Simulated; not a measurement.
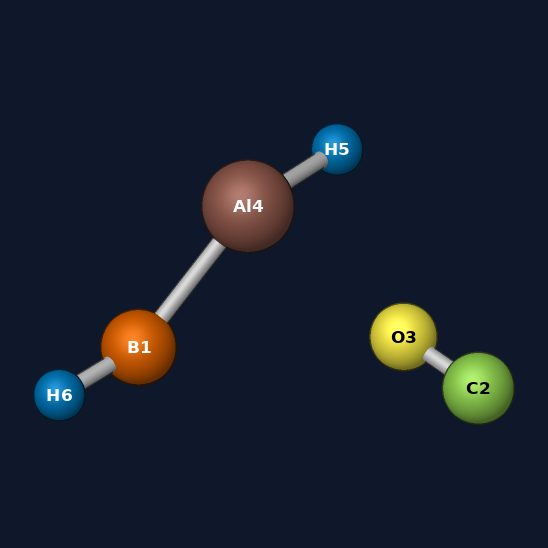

The questions are on Mulliken charges. The computed structure is the end point of a PBE0-D4/def2-TZVP optimisation. No frequency run is at hand to confirm it as a minimum. Level of theory: RKS PBE0-D4/def2-TZVP.

Give the Mulliken charges atom by atom.

| atom | value (e) |
| --- | --- |
| B1 | −0.15 |
| C2 | 0.07 |
| O3 | −0.01 |
| Al4 | 0.11 |
| H5 | −0.08 |
| H6 | 0.07 |

Mulliken values depend strongly on the basis set and can even reverse the polarity of a bond.

The PBE0-D4/def2-TZVP run behind this (6 atoms in its input) needed 20 s on 2 threads of Arm Neoverse V2. The host was shared, and the program was a development build.
